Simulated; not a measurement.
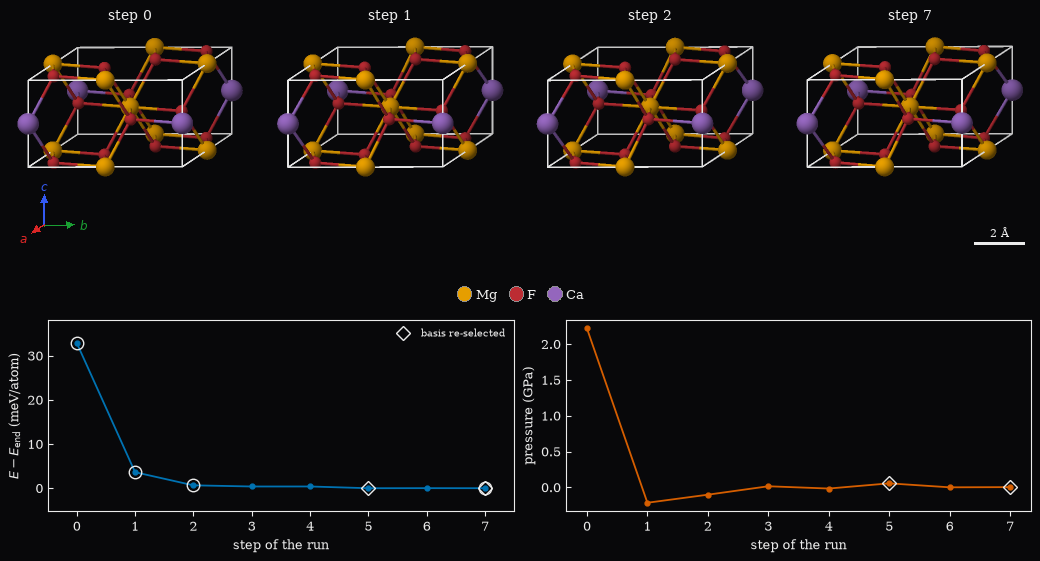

Frames of a relaxation of crystalline CaMg$_{3}$F$_{8}$ (built on the fluorite host type), marked on the history of the run. A ball-and-stick model of the cell of the calculation, seen slightly off an axis.

Theory: DFT, PBE, plane waves, PAW. Settings: plane-wave cutoff 420 eV; k-point mesh 4 × 4 × 6; occupations fermi dirac; smearing width 0.02 eV; no spin polarisation; cell and atoms relaxed; force threshold 0.005 eV/Å.

Q: What happens along the run?

A: The energy falls by 32.9 meV per atom in 5 accepted moves (7 points after the start). The largest force component goes from 1.3 to 0.00079 eV/Å. Pressure: 2.22 GPa at the start and 0.00 GPa at the end. The SCF was repeated twice at an unchanged geometry on a basis and grid sized afresh for the cell, which shifted the energy by 0.4 meV per atom at most. The largest moves relative to the cell, 0.13 Å, are those of F atoms. Mg and Ca stay in place. The drawn cell changes as follows: a = b 6.272 → 6.289 Å (+0.3 %), c 3.621 → 3.643 Å (+0.6 %), γ 109.5° → 110.0°; the volume changes by +0.8 %. Some distances before and after: Ca–F 2.218 → 2.310 Å, F–Mg 2.218 → 2.142 Å, F–Mg 2.218 → 2.169 Å, F–Mg 2.218 → 2.240 Å. Bond angles that change, for instance: Ca–F–Ca 109.5° → 104.1°, Mg–F–Mg 109.5° → 114.7°, Mg–F–Mg 109.5° → 112.2°. The space group stays Cmmm (No. 65). From step 0 to 1: F atoms move most (0.09 Å), volume +1.2 %, energy −29.3 meV per atom. From step 1 to 2: F atoms move most (0.03 Å), volume −0.3 %, energy −3.0 meV per atom. From step 2 to 7: energy −0.7 meV per atom.

```json
{"step": "0", "E − E(0), meV/atom": "0.00", "largest force component, eV/Å": "1.3289", "pressure, GPa": "2.22", "volume, Å³/atom": "11.192", "note": ""}
{"step": "1", "E − E(0), meV/atom": "-29.28", "largest force component, eV/Å": "0.3218", "pressure, GPa": "-0.21", "volume, Å³/atom": "11.322", "note": ""}
{"step": "2", "E − E(0), meV/atom": "-32.25", "largest force component, eV/Å": "0.0889", "pressure, GPa": "-0.10", "volume, Å³/atom": "11.289", "note": ""}
{"step": "3", "E − E(0), meV/atom": "-32.51", "largest force component, eV/Å": "0.0133", "pressure, GPa": "0.02", "volume, Å³/atom": "11.274", "note": ""}
{"step": "4", "E − E(0), meV/atom": "-32.51", "largest force component, eV/Å": "0.0024", "pressure, GPa": "-0.02", "volume, Å³/atom": "11.278", "note": ""}
{"step": "5", "E − E(0), meV/atom": "-32.91", "largest force component, eV/Å": "0.0024", "pressure, GPa": "0.06", "volume, Å³/atom": "11.278", "note": "same geometry, new basis"}
{"step": "6", "E − E(0), meV/atom": "-32.89", "largest force component, eV/Å": "0.0009", "pressure, GPa": "0.00", "volume, Å³/atom": "11.284", "note": ""}
{"step": "7", "E − E(0), meV/atom": "-32.90", "largest force component, eV/Å": "0.0008", "pressure, GPa": "0.00", "volume, Å³/atom": "11.284", "note": "same geometry, new basis"}
```

Cost: the PBE relaxation behind this (12 atoms in its input) took 10 s of wall time on one NVIDIA H100 GPU, with 2 threads of AMD EPYC 7R13 (Zen 3). The machine was shared, and the program was a development build.
